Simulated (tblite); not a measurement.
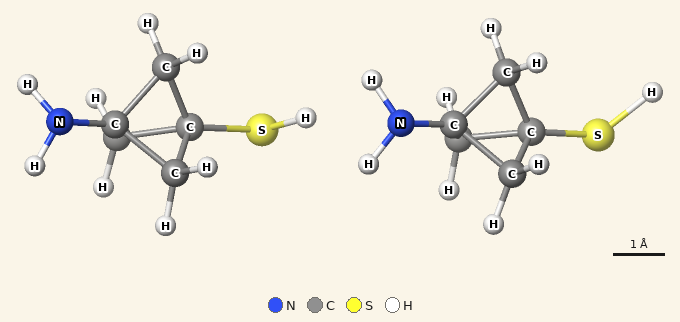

Two geometries of C5H9NS, drawn at one scale. One is the start of a relaxation, the other its converged end. A ball-and-stick model, seen at a tilt.

Method: GFN2-xTB geometry optimisation, gas phase in tblite 0.8.0. 

Q: Which of the two is the end point?

A: The left one is the relaxed one. An H atom moves most after the best rigid fit: 0.80 Å. Largest moves by element: H 0.80 Å, S 0.21 Å, C 0.11 Å, N 0.09 Å. Among the contacts that change: C–S 1.645 → 1.799 Å, C–N 1.314 → 1.416 Å, C–C 1.483 → 1.560 Å, H–S 1.390 → 1.331 Å. Among the angles between lasting bonds that change: C–S–H 121.3° → 94.8°, C–C–H 108.5° → 117.1°, C–C–H 108.3° → 116.5°. Groups turn about C–S by about 40°. The energy falls by 1.539 eV in 87 geometry steps.

The GFN2-xTB geometry optimisation behind this (16 atoms in its input) took 0.77 s on one thread of Arm Neoverse N1, with a peak memory of 0.18 GiB. The host was shared, so the time is rough.
